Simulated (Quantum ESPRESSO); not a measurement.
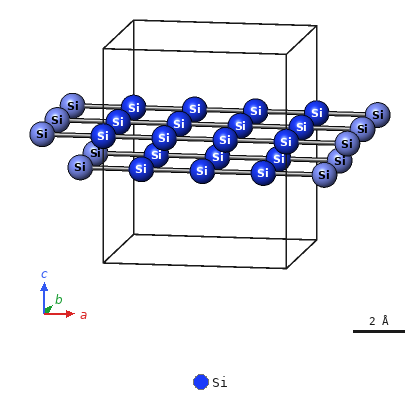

*The input geometry (ball-and-stick view of the 3 × 2 repeat of the cell, with the vacuum cut short, seen slightly off an axis; neighbours outside the cell are drawn fainter).*

Run report: Si, workfunction calculation (part 1 of 2)

The run: workfunction calculation of Si (2 atoms in the cell). Method and program: Kohn-Sham DFT of a periodic cell, PBE, PseudoDojo 0.4.1 SR PBE standard, no spin polarisation (Quantum ESPRESSO 7.5).

**Input file**
```
&CONTROL
  calculation = 'scf'
  prefix = 'pwscf'
  outdir = './tmp'
  pseudo_dir = './pseudo'
  tprnfor = .true.
  disk_io = 'low'
/
&SYSTEM
  ibrav = 0
  celldm(1) = 8
  nat = 2
  ntyp = 1
  ecutwfc = 36
  nbnd = 9
  occupations = 'smearing'
  smearing = 'fd'
  degauss = 0.00367493
/
&ELECTRONS
  conv_thr = 2d-09
  electron_maxstep = 150
  mixing_beta = 0.3
  mixing_mode = 'local-TF'
/
ATOMIC_SPECIES
Si    28.0850 Si.upf
CELL_PARAMETERS alat
  0.5777058114017   0.0000000000000  -0.0000000000000
  0.0000000000000   0.7961605135661  -0.0000000000000
 -0.0000000000000  -0.0000000000000   6.4743505189002
ATOMIC_POSITIONS crystal
Si     0.0000000000    0.0000000000    0.3206400000
Si     0.5000000000    0.5000000000    0.2631200000
K_POINTS automatic
11 8 1 0 0 0
```

**File pp_density.in**
```
&INPUTPP
  prefix = 'pwscf'
  outdir = './tmp'
  filplot = 'density.dat'
  plot_num = 0
/
&PLOT
  nfile = 1
  filepp(1) = 'density.dat'
  iflag = 3
  output_format = 6
  fileout = 'density.cube'
/
```

**File pp_potential.in**
```
&INPUTPP
  prefix = 'pwscf'
  outdir = './tmp'
  filplot = 'potential.dat'
  plot_num = 11
/
&PLOT
  nfile = 1
  filepp(1) = 'potential.dat'
  iflag = 3
  output_format = 6
  fileout = 'potential.cube'
/
```

**File pp_elf.in**
```
&INPUTPP
  prefix = 'pwscf'
  outdir = './tmp'
  filplot = 'elf.dat'
  plot_num = 8
/
&PLOT
  nfile = 1
  filepp(1) = 'elf.dat'
  iflag = 3
  output_format = 6
  fileout = 'elf.cube'
/
```

Hardware: 1 thread of Arm Neoverse V1, 24 GiB of memory available, shared host.

Run as:
```bash
OMP_NUM_THREADS=1 pw.x -in pw.in > pw.out
OMP_NUM_THREADS=1 pp.x -in pp_density.in > pp_density.out
OMP_NUM_THREADS=1 pp.x -in pp_potential.in > pp_potential.out
OMP_NUM_THREADS=1 pp.x -in pp_elf.in > pp_elf.out
```

**What the program printed**
```
This program is part of the open-source Quantum ESPRESSO suite
     for quantum simulation of materials; please cite
         "P. Giannozzi et al., J. Phys.:Condens. Matter 21 395502 (2009);
         "P. Giannozzi et al., J. Phys.:Condens. Matter 29 465901 (2017);
         "P. Giannozzi et al., J. Chem. Phys. 152 154105 (2020);
          URL
     in publications or presentations arising from this work. More details at

     Message from routine setup:
     using ibrav=0 with symmetry is DISCOURAGED, use correct ibrav instead

     G-vector sticks info
     --------------------
     sticks:   dense  smooth     PW     G-vecs:    dense   smooth      PW
     Sum         337     337    105                44413    44413    8007

     Using Slab Decomposition

     bravais-lattice index     =            0
     lattice parameter (alat)  =       8.0000  a.u.
     unit-cell volume          =    1524.6619 (a.u.)^3
     number of atoms/cell      =            2
     number of atomic types    =            1
     number of electrons       =         8.00
     number of Kohn-Sham states=            9
     kinetic-energy cutoff     =      36.0000  Ry
     charge density cutoff     =     144.0000  Ry
     scf convergence threshold =      2.0E-09
     mixing beta               =       0.3000
     number of iterations used =            8  local-TF  mixing
     Exchange-correlation= PBE
                           (   1   4   3   4   0   0   0)

     celldm(1)=   8.000000  celldm(2)=   0.000000  celldm(3)=   0.000000
     celldm(4)=   0.000000  celldm(5)=   0.000000  celldm(6)=   0.000000

     crystal axes: (cart. coord. in units of alat)
               a(1) = (   0.577706   0.000000  -0.000000 )
               a(2) = (   0.000000   0.796161  -0.000000 )
               a(3) = (  -0.000000  -0.000000   6.474351 )

     reciprocal axes: (cart. coord. in units 2 pi/alat)
               b(1) = (  1.730985  0.000000  0.000000 )
               b(2) = (  0.000000  1.256028  0.000000 )
               b(3) = (  0.000000  0.000000  0.154456 )

     PseudoPot. # 1 for Si read from file:
     Si.upf
     Pseudo is Norm-conserving + core correction, Zval =  4.0
     Generated using ONCVPSP code by D. R. Hamann
     Using radial grid of 1510 points,  6 beta functions with:
                l(1) =   0
                l(2) =   0
                l(3) =   1
                l(4) =   1
                l(5) =   2
                l(6) =   2

     atomic species   valence    mass     pseudopotential
     Si                4.00    28.08500     Si( 1.00)

      4 Sym. Ops. (no inversion) found

   Cartesian axes

     site n.     atom                  positions (alat units)
         1        Si     tau(   1) = (   0.0000000   0.0000000   2.0759358  )
         2        Si     tau(   2) = (   0.2888529   0.3980803   1.7035311  )

     number of k points=    30  Fermi-Dirac smearing, width (Ry)=  0.0037
                       cart. coord. in units 2pi/alat
        k(    1) = (   0.0000000   0.0000000   0.0000000), wk =   0.0227273
        k(    2) = (   0.0000000   0.1570035   0.0000000), wk =   0.0454545
        k(    3) = (   0.0000000   0.3140070   0.0000000), wk =   0.0454545
        k(    4) = (   0.0000000   0.4710105   0.0000000), wk =   0.0454545
        k(    5) = (   0.0000000  -0.6280141   0.0000000), wk =   0.0227273
        k(    6) = (   0.1573623   0.0000000   0.0000000), wk =   0.0454545
        k(    7) = (   0.1573623   0.1570035   0.0000000), wk =   0.0909091
        k(    8) = (   0.1573623   0.3140070   0.0000000), wk =   0.0909091
        k(    9) = (   0.1573623   0.4710105   0.0000000), wk =   0.0909091
        k(   10) = (   0.1573623  -0.6280141   0.0000000), wk =   0.0454545
        k(   11) = (   0.3147245   0.0000000   0.0000000), wk =   0.0454545
        k(   12) = (   0.3147245   0.1570035   0.0000000), wk =   0.0909091
        k(   13) = (   0.3147245   0.3140070   0.0000000), wk =   0.0909091
        k(   14) = (   0.3147245   0.4710105   0.0000000), wk =   0.0909091
        k(   15) = (   0.3147245  -0.6280141   0.0000000), wk =   0.0454545
        k(   16) = (   0.4720868   0.0000000   0.0000000), wk =   0.0454545
        k(   17) = (   0.4720868   0.1570035   0.0000000), wk =   0.0909091
        k(   18) = (   0.4720868   0.3140070   0.0000000), wk =   0.0909091
        k(   19) = (   0.4720868   0.4710105   0.0000000), wk =   0.0909091
        k(   20) = (   0.4720868  -0.6280141   0.0000000), wk =   0.0454545
        k(   21) = (   0.6294490   0.0000000   0.0000000), wk =   0.0454545
        k(   22) = (   0.6294490   0.1570035   0.0000000), wk =   0.0909091
        k(   23) = (   0.6294490   0.3140070   0.0000000), wk =   0.0909091
        k(   24) = (   0.6294490   0.4710105   0.0000000), wk =   0.0909091
        k(   25) = (   0.6294490  -0.6280141   0.0000000), wk =   0.0454545
        k(   26) = (   0.7868113   0.0000000   0.0000000), wk =   0.0454545
        k(   27) = (   0.7868113   0.1570035   0.0000000), wk =   0.0909091
        k(   28) = (   0.7868113   0.3140070   0.0000000), wk =   0.0909091
        k(   29) = (   0.7868113   0.4710105   0.0000000), wk =   0.0909091
        k(   30) = (   0.7868113  -0.6280141   0.0000000), wk =   0.0454545

     Dense  grid:    44413 G-vectors     FFT dimensions: (  18,  25, 200)

     Initial potential from superposition of free atoms

     starting charge       7.9988, renormalised to       8.0000

     negative rho (up, down):  5.105E-05 0.000E+00
     Starting wfcs are    8 randomized atomic wfcs +    1 random wfcs

     Self-consistent Calculation

     iteration #  1     ecut=    36.00 Ry     beta= 0.30
     Davidson diagonalization with overlap
     ethr =  1.00E-02,  avg # of iterations =  6.2

     Threshold (ethr) on eigenvalues was too large:
     Diagonalizing with lowered threshold

     Davidson diagonalization with overlap
     ethr =  8.20E-04,  avg # of iterations =  1.7

     total energy              =     -16.81537385 Ry
     estimated scf accuracy    <       0.07118222 Ry

     iteration #  2     ecut=    36.00 Ry     beta= 0.30
     Davidson diagonalization with overlap
     ethr =  8.90E-04,  avg # of iterations =  1.0

     total energy              =     -16.80110110 Ry
     estimated scf accuracy    <       0.04194593 Ry

     iteration #  3     ecut=    36.00 Ry     beta= 0.30
     Davidson diagonalization with overlap
     ethr =  5.24E-04,  avg # of iterations =  2.3

     total energy              =     -16.80617404 Ry
     estimated scf accuracy    <       0.00321128 Ry

     iteration #  4     ecut=    36.00 Ry     beta= 0.30
     Davidson diagonalization with overlap
     ethr =  4.01E-05,  avg # of iterations =  8.1

     total energy              =     -16.80599312 Ry
     estimated scf accuracy    <       0.00132530 Ry

     iteration #  5     ecut=    36.00 Ry     beta= 0.30
     Davidson diagonalization with overlap
     c_bands:  1 eigenvalues not converged
     c_bands:  1 eigenvalues not converged
     ethr =  1.66E-05,  avg # of iterations =  3.9

     negative rho (up, down):  5.526E-04 0.000E+00

     total energy              =     -16.80574442 Ry
     estimated scf accuracy    <       0.00085817 Ry

     iteration #  6     ecut=    36.00 Ry     beta= 0.30
     Davidson diagonalization with overlap
     c_bands:  1 eigenvalues not converged
     c_bands:  1 eigenvalues not converged
     c_bands:  1 eigenvalues not converged
     ethr =  1.07E-05,  avg # of iterations =  7.0

     negative rho (up, down):  3.276E-04 0.000E+00

     total energy              =     -16.80580006 Ry
     estimated scf accuracy    <       0.00038860 Ry

     iteration #  7     ecut=    36.00 Ry     beta= 0.30
     Davidson diagonalization with overlap
     ethr =  4.86E-06,  avg # of iterations =  3.2

     negative rho (up, down):  6.714E-03 0.000E+00

     total energy              =     -16.80584108 Ry
     estimated scf accuracy    <       0.00032833 Ry

     iteration #  8     ecut=    36.00 Ry     beta= 0.30
     Davidson diagonalization with overlap
     c_bands:  1 eigenvalues not converged
     ethr =  4.10E-06,  avg # of iterations =  6.2

     negative rho (up, down):  2.672E-03 0.000E+00

     total energy              =     -16.80578275 Ry
     estimated scf accuracy    <       0.00015846 Ry

     iteration #  9     ecut=    36.00 Ry     beta= 0.30
     Davidson diagonalization with overlap
     c_bands:  1 eigenvalues not converged
     c_bands:  1 eigenvalues not converged
     c_bands:  1 eigenvalues not converged
     c_bands:  1 eigenvalues not converged
     ethr =  1.98E-06,  avg # of iterations =  9.2

     negative rho (up, down):  3.870E-03 0.000E+00

     total energy              =     -16.80577049 Ry
     estimated scf accuracy    <       0.00005304 Ry

     iteration # 10     ecut=    36.00 Ry     beta= 0.30
     Davidson diagonalization with overlap
     c_bands:  2 eigenvalues not converged
     c_bands:  2 eigenvalues not converged
     ethr =  6.63E-07,  avg # of iterations =  6.5

     negative rho (up, down):  9.262E-04 0.000E+00

     total energy              =     -16.80578828 Ry
     estimated scf accuracy    <       0.00001903 Ry

     iteration # 11     ecut=    36.00 Ry     beta= 0.30
     Davidson diagonalization with overlap
     c_bands:  1 eigenvalues not converged
     ethr =  2.38E-07,  avg # of iterations =  6.3

     negative rho (up, down):  4.566E-04 0.000E+00

     total energy              =     -16.80578738 Ry
     estimated scf accuracy    <       0.00000121 Ry

     iteration # 12     ecut=    36.00 Ry     beta= 0.30
     Davidson diagonalization with overlap
     ethr =  1.51E-08,  avg # of iterations =  4.6

     negative rho (up, down):  7.393E-05 0.000E+00

     total energy              =     -16.80578722 Ry
     estimated scf accuracy    <       0.00000065 Ry

     iteration # 13     ecut=    36.00 Ry     beta= 0.30
     Davidson diagonalization with overlap
     ethr =  8.14E-09,  avg # of iterations =  5.3

     negative rho (up, down):  2.739E-05 0.000E+00

     total energy              =     -16.80578714 Ry
     estimated scf accuracy    <       0.00000002 Ry

     iteration # 14     ecut=    36.00 Ry     beta= 0.30
     Davidson diagonalization with overlap
     c_bands:  1 eigenvalues not converged
     ethr =  3.05E-10,  avg # of iterations =  3.5

     negative rho (up, down):  5.119E-06 0.000E+00

     total energy              =     -16.80578699 Ry
     estimated scf accuracy    <          2.5E-09 Ry

     iteration # 15     ecut=    36.00 Ry     beta= 0.30
     Davidson diagonalization with overlap
     ethr =  3.08E-11,  avg # of iterations =  3.7

     End of self-consistent calculation

          k = 0.0000 0.0000 0.0000 (  5607 PWs)   bands (ev):

   -15.5697  -9.9936  -4.6856  -4.1476  -1.4062   0.7892   1.6407   2.0459
     2.2243

          k = 0.0000 0.1570 0.0000 (  5606 PWs)   bands (ev):

   -15.3790  -9.9283  -5.6823  -4.6065   0.2601   0.3190   1.2573   1.9504
     2.2919

          k = 0.0000 0.3140 0.0000 (  5618 PWs)   bands (ev):

   -14.8106 -10.0498  -7.2917  -4.5737  -1.2311   1.2099   2.5674   2.7190
     2.9152

          k = 0.0000 0.4710 0.0000 (  5596 PWs)   bands (ev):

   -13.8775 -11.1501  -7.3425  -5.2420  -1.5420   0.7233   2.6843   3.5928
     3.9459

          k = 0.0000-0.6280 0.0000 (  5552 PWs)   bands (ev):
```

The Quantum ESPRESSO run behind this needed 37 s of wall time on one thread of Arm Neoverse V1. The machine was shared, so the time is rough.
